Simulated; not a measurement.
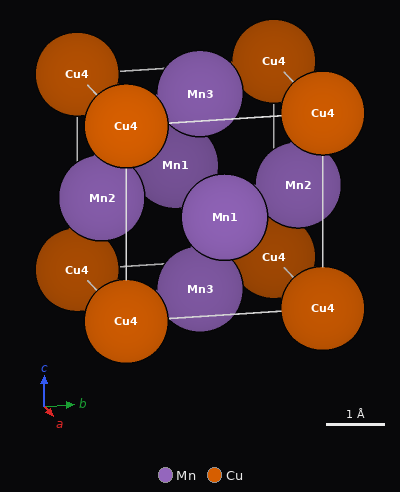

Fig. 1: The input geometry of the first run (spheres-only view of the cell of the calculation, seen slightly off an axis; atoms are numbered from 1 in the order of the input). An atom can appear more than once, as a periodic image.

**What a change does: single-point calculation on Mn3Cu**

System: Mn3Cu (Pm-3m, 4 atoms in the cell).
Method of the first run: DFT PBE, scalar-relativistic, plane waves, PAW, no spin polarisation.

The structure was built on a prototype by a generator; it need not be a known phase. Text and figures count atoms from 1; the logs count them from 0 in places.

**The input, the first run**
```yaml
crystal:
  lattice:
    - [3.534330589, 0.0, 0.0]
    - [0.0, 3.534330589, 0.0]
    - [0.0, 0.0, 3.534330589]
  atoms:
    - { symbol: Mn, position: [0.0, 0.5, 0.5] }
    - { symbol: Mn, position: [0.5, 0.0, 0.5] }
    - { symbol: Mn, position: [0.5, 0.5, 0.0] }
    - { symbol: Cu, position: [0.0, 0.0, 0.0] }
basis:
  ecutwfc: 420
kpoints:
  mp_grid: { grid: [12, 12, 12] }
hamiltonian:
  xc: pbe
scf:
  occupations: { method: gaussian, width: 0.1 }
  lower_state_search: "off"
output:
  forces: true
  stress: true
  eigenvalues: true
```

Command:
```bash
dft run input.yaml --threads 1 --pin off --max-ram 2560MiB --backend cpu --events-out ev --progress --plain --runs-dir out
```

Hardware: 1 thread of Arm Neoverse N1, 24 GiB of memory available, shared host.

**Output, shortened to warnings, some set-up lines, iterations and results (the first run)**
```
Basis set: ecut = 420 eV, 847 PW (Γ), exchange–correlation on 48×48×48 points (8 copies of the dense FFT grid, shifted against one another)
Symmetry: 48 space group operations
k-points: 84 of 1728
Initial density: superposition of atomic densities (neutral atoms: chi_scale 0, normalization atom), corrected by the library's trained network
[...]
SCF iter   1: F=—  HF=-18320.615437 eV  |F-HF|=—  |Δ(HF+E_count)|=         —  Δρ=1.54e-2  dr2=6.98e-2  ethr=1.77e-3  ⟨swp⟩=3.8  Hψ=9766  notcnv=0
SCF iter   2: F=—  HF=-18320.607688 eV  |F-HF|=—  |Δ(HF+E_count)|=   7.75e-3  Δρ=4.26e-3  dr2=5.50e-3  ethr=1.09e-4  ⟨swp⟩=2.0  Hψ=6349  notcnv=0  defer=3
SCF iter   3: F=—  HF=-18320.606479 eV  |F-HF|=—  |Δ(HF+E_count)|=   1.21e-3  Δρ=3.15e-3  dr2=4.29e-3  ethr=8.59e-6  ⟨swp⟩=2.0  Hψ=4296  notcnv=0  defer=3
SCF iter   4: F=—  HF=-18320.605824 eV  |F-HF|=—  |Δ(HF+E_count)|=   6.55e-4  Δρ=4.56e-4  dr2=1.88e-4  ethr=6.70e-6  ⟨swp⟩=1.7  Hψ=3461  notcnv=0  defer=3
SCF iter   5: F=—  HF=-18320.605886 eV  |F-HF|=—  |Δ(HF+E_count)|=   6.16e-5  Δρ=2.90e-4  dr2=2.30e-5  ethr=2.93e-7  ⟨swp⟩=2.0  Hψ=4330  notcnv=0  defer=3
SCF iter   6: F=—  HF=-18320.605919 eV  |F-HF|=—  |Δ(HF+E_count)|=   3.25e-5  Δρ=7.96e-5  dr2=2.03e-6  ethr=3.59e-8  ⟨swp⟩=2.1  Hψ=4982  notcnv=0  defer=3
SCF iter   7: F=—  HF=-18320.605920 eV  |F-HF|=—  |Δ(HF+E_count)|=   1.42e-6  Δρ=2.57e-5  dr2=4.24e-7  ethr=3.18e-9  ⟨swp⟩=2.0  Hψ=5874  notcnv=0  defer=3
SCF iter   8: F=-18320.605920 eV  HF=-18320.605920 eV  |F-HF|=5.85e-8  |Δ(HF+E_count)|=   6.19e-8  Δρ=1.58e-5  dr2=7.30e-8  ethr=1.56e-10  ⟨swp⟩=6.0  Hψ=13717  notcnv=0
SCF 1 converged in 8 iterations: F = -18320.605920 eV  dr2 = 7.30e-8
SCF converged after 8 iterations
Free energy (F): -18320.605920 eV
Harris-Foulkes:  -18320.605920 eV  (|F-HF|=5.85e-8)
Internal energy: -18320.574248 eV  (E = F + TS)
E sigma→0 (E₀):  -18320.590084 eV
Entropy (-TS):   -0.031671 eV (-7.918 meV/atom)
Fermi energy:    19.606610 eV
--- Per-component energies (eV) ---
  E_band       = -835.214654
  E_kinetic    = 1222.892143
  E_local      = -8797.064535  (includes V_loc(G=0)·N_el)
  E_nonlocal   = 1092.048075
  E_hartree    = 3762.141533
  E_xc         = -437.092367
  E_vxc        = -560.967732  (∫ρ·V_xc dr)
  E_paw        = -5544.351986  (= ΣΔE_a)
  E_vpaw       = -1316.432812  (= ΣTr[D̂ρ^β])
  E_aug_tail   = 0.000240  (compensation charges beyond the density's cutoff)
  E_ewald      = -9619.147351
  E_smearing   = -0.031671  (= −TS)
  E_closure    = -0.000000  (closes the sum)
  Σ components = -18320.605920   (vs F -18320.605920, Δ=0.00e0)
--- Forces (eV/Å), atoms counted from 1 ---
  atom   1  Mn     0.00000000    -0.00000000    -0.00000000
  atom   2  Mn     0.00000000    -0.00000000     0.00000000
  atom   3  Mn     0.00000000     0.00000000    -0.00000000
  atom   4  Cu    -0.00000000     0.00000000     0.00000000
  max |Σ_I F_I| component: 3.32e-28 eV/Å
--- Stress (GPa, compression-positive) ---
       -1.849096      -0.000000       0.000000
       -0.000000      -1.849096       0.000000
       -0.000000       0.000000      -1.849096
  P = ⅓ Tr σ = -1.8491 GPa (-18.491 kbar)
```

For the second run the input was changed thus:
```diff
-    - [3.534330589, 0.0, 0.0]
-    - [0.0, 3.534330589, 0.0]
-    - [0.0, 0.0, 3.534330589]
+    - [3.4865635093, 0.0, 0.0]
+    - [0.0, 3.4865635093, 0.0]
+    - [0.0, 0.0, 3.4865635093]
```

Predict how the results change.

With the same functional and potentials, the second run lies 8.9 meV per atom higher. The pressure goes from −1.85 to 8.74 GPa. The volume per atom goes from 11.04 to 10.60 Å³. The cell is scaled evenly with the atoms at fixed fractional positions, so −ΔP/Δ ln V estimates the bulk modulus midway between the two volumes: about 260 GPa. The number of SCF iterations is the same. The plane waves at Γ go from 847 to 799.

**Output, shortened to warnings, some set-up lines, iterations and results (the second run)**
```
Basis set: ecut = 420 eV, 799 PW (Γ), exchange–correlation on 48×48×48 points (8 copies of the dense FFT grid, shifted against one another)
Symmetry: 48 space group operations
k-points: 84 of 1728
Initial density: superposition of atomic densities (neutral atoms: chi_scale 0, normalization atom), corrected by the library's trained network
[...]
SCF iter   1: F=—  HF=-18320.580958 eV  |F-HF|=—  |Δ(HF+E_count)|=         —  Δρ=1.71e-2  dr2=7.86e-2  ethr=1.77e-3  ⟨swp⟩=3.6  Hψ=9826  notcnv=0
SCF iter   2: F=—  HF=-18320.572035 eV  |F-HF|=—  |Δ(HF+E_count)|=   8.92e-3  Δρ=4.72e-3  dr2=5.55e-3  ethr=1.23e-4  ⟨swp⟩=2.0  Hψ=6727  notcnv=0  defer=13
SCF iter   3: F=—  HF=-18320.570742 eV  |F-HF|=—  |Δ(HF+E_count)|=   1.29e-3  Δρ=3.57e-3  dr2=4.82e-3  ethr=8.67e-6  ⟨swp⟩=2.0  Hψ=4211  notcnv=0  defer=13
SCF iter   4: F=—  HF=-18320.569993 eV  |F-HF|=—  |Δ(HF+E_count)|=   7.48e-4  Δρ=4.85e-4  dr2=1.98e-4  ethr=7.53e-6  ⟨swp⟩=1.7  Hψ=3375  notcnv=0  defer=13
SCF iter   5: F=—  HF=-18320.570072 eV  |F-HF|=—  |Δ(HF+E_count)|=   7.91e-5  Δρ=3.04e-4  dr2=2.30e-5  ethr=3.10e-7  ⟨swp⟩=2.0  Hψ=4279  notcnv=0  defer=13
SCF iter   6: F=—  HF=-18320.570133 eV  |F-HF|=—  |Δ(HF+E_count)|=   6.10e-5  Δρ=8.22e-5  dr2=2.07e-6  ethr=3.59e-8  ⟨swp⟩=2.2  Hψ=5303  notcnv=0  defer=13
SCF iter   7: F=—  HF=-18320.570135 eV  |F-HF|=—  |Δ(HF+E_count)|=   1.27e-6  Δρ=2.77e-5  dr2=4.79e-7  ethr=3.24e-9  ⟨swp⟩=2.0  Hψ=5863  notcnv=0  defer=13
SCF iter   8: F=-18320.570135 eV  HF=-18320.570135 eV  |F-HF|=6.17e-8  |Δ(HF+E_count)|=   8.06e-8  Δρ=1.69e-5  dr2=7.92e-8  ethr=1.56e-10  ⟨swp⟩=5.0  Hψ=13639  notcnv=0
SCF 1 converged in 8 iterations: F = -18320.570135 eV  dr2 = 7.92e-8
SCF converged after 8 iterations
Free energy (F): -18320.570135 eV
Harris-Foulkes:  -18320.570135 eV  (|F-HF|=6.17e-8)
Internal energy: -18320.540086 eV  (E = F + TS)
E sigma→0 (E₀):  -18320.555110 eV
Entropy (-TS):   -0.030049 eV (-7.512 meV/atom)
Fermi energy:    20.594150 eV
--- Per-component energies (eV) ---
  E_band       = -778.259512
  E_kinetic    = 1227.448643
  E_local      = -8592.708848  (includes V_loc(G=0)·N_el)
  E_nonlocal   = 1091.062431
  E_hartree    = 3687.119328
  E_xc         = -439.061990
  E_vxc        = -563.641528  (∫ρ·V_xc dr)
  E_paw        = -5543.467121  (= ΣΔE_a)
  E_vpaw       = -1314.688028  (= ΣTr[D̂ρ^β])
  E_aug_tail   = 0.000341  (compensation charges beyond the density's cutoff)
  E_ewald      = -9750.932869
  E_smearing   = -0.030049  (= −TS)
  E_closure    = 0.000000  (closes the sum)
  Σ components = -18320.570135   (vs F -18320.570135, Δ=0.00e0)
--- Forces (eV/Å), atoms counted from 1 ---
  atom   1  Mn     0.00000000     0.00000000    -0.00000000
  atom   2  Mn     0.00000000    -0.00000000    -0.00000000
  atom   3  Mn     0.00000000     0.00000000     0.00000000
  atom   4  Cu    -0.00000000     0.00000000    -0.00000000
  max |Σ_I F_I| component: 2.27e-28 eV/Å
--- Stress (GPa, compression-positive) ---
        8.739052      -0.000000      -0.000000
       -0.000000       8.739052       0.000000
        0.000000       0.000000       8.739052
  P = ⅓ Tr σ = 8.7391 GPa (87.391 kbar)
```

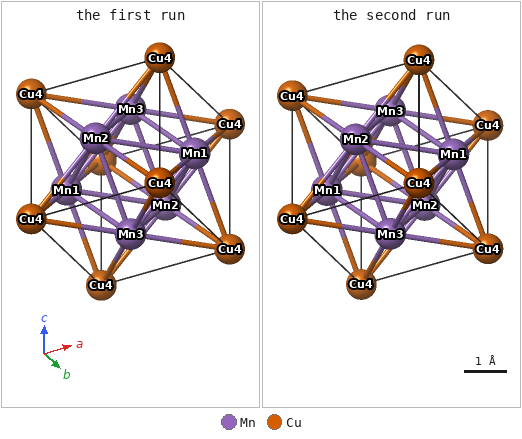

Fig. 2: The two input geometries at one scale (ball-and-stick view of the cell of the calculation, seen at an oblique angle). The atoms keep their places relative to the cell (all moves are under 0.005 Å). Cell: a = b = c 3.534 → 3.487 Å (−1.4 %). Volume −4.0 %. Among the contacts that change: Mn1–Cu4 2.499 → 2.465 Å, Mn1–Mn2 2.499 → 2.465 Å.

**The two runs side by side**

| quantity | the first run | the second run |
| --- | --- | --- |
| outcome | converged | converged |
| free energy per atom (eV) | −4580.1515 | −4580.1425 |
| energy per atom, smearing taken to zero (eV) | −4580.1475 | −4580.1388 |
| gap on the mesh (eV) | 0.00 | 0.00 |
| pressure (GPa) | −1.85 | 8.74 |
| volume per atom (Å³) | 11.04 | 10.60 |
| largest force (eV/Å) | 0.000 | 0.000 |
| SCF iterations | 8 | 8 |
| irreducible k-points | 84 | 84 |
| plane waves at Γ | 847 | 799 |
| wall time (shared host) | 12 s | 13 s |

For both runs: The run has no spin polarisation, so a magnetic state may lie lower. For the second run: The cell is under a pressure of 8.7 GPa at this level, so it is not at its equilibrium volume.
